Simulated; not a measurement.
Input file:

```
crystal:
  periodic: [false, false, false]
  atoms:
    - symbol: C
      position_ang: [0.586727, 0.471554, 0.948680]
    - symbol: Cl
      position_ang: [1.159290, 2.013815, 0.666902]
    - symbol: Ga
      position_ang: [2.776358, -0.350762, 0.303975]
    - symbol: Ge
      position_ang: [-0.560458, -0.880422, 1.401322]
basis:
  gaussian:
    orbitals: def2-TZVPD
output: {forces: true, orbitals: {seedname: orbitals}}
hamiltonian:
  xc: pbe0
total_charge: 1
magnetization:
  spin_polarized: true
  initial_magnetization: 1
```

Launched as:

```sh
dft run input.yaml --threads 2 --pin off --max-ram 4350MiB --events-out events.jsonl --progress --plain --runs-dir runs
```

Geometry: r2SCAN-D4/def2-SVP.

The calculation used isolated molecule in a Gaussian basis; Kohn-Sham density functional theory, functional PBE0.

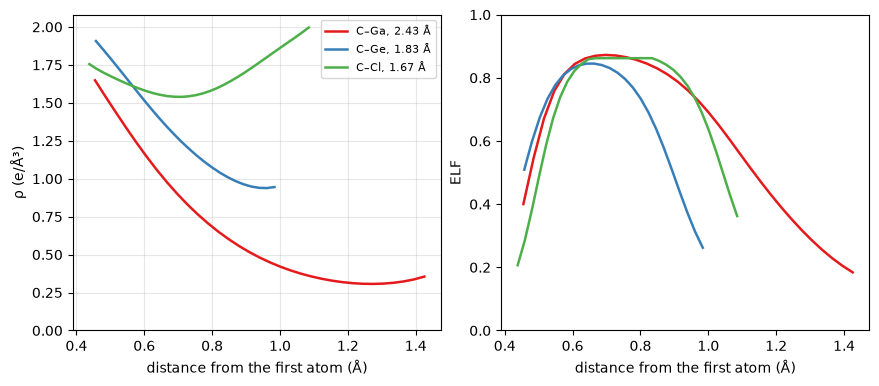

CClGaGe (charge +1, doublet). Total electron density and ELF along straight lines between neighbouring atoms. The curves leave out the atomic cores.

### What can be read from the curves?

C–Ga (2.43 Å): ρ at the midpoint is about 0.31 e/Å³; the ELF peaks at about 0.85 in the valence shell of C, 0.7 Å from its nucleus, and is about 0.40 at the midpoint.
C–Ge (1.83 Å): ρ is about 0.95 e/Å³ halfway; the ELF peaks at about 0.85 in the valence shell of C, 0.7 Å from its nucleus, and is about 0.45 at the midpoint.
C–Cl (1.67 Å): ρ is about 1.6 e/Å³ halfway; the ELF peaks at about 0.85 between the atoms, as expected for a covalent bond.

Timing: the run behind this (4 atoms in its input) needed 36 s on 2 threads of Intel Xeon Platinum 8259CL (Skylake/Cascade Lake). The host was shared with other jobs. The program was a development build.
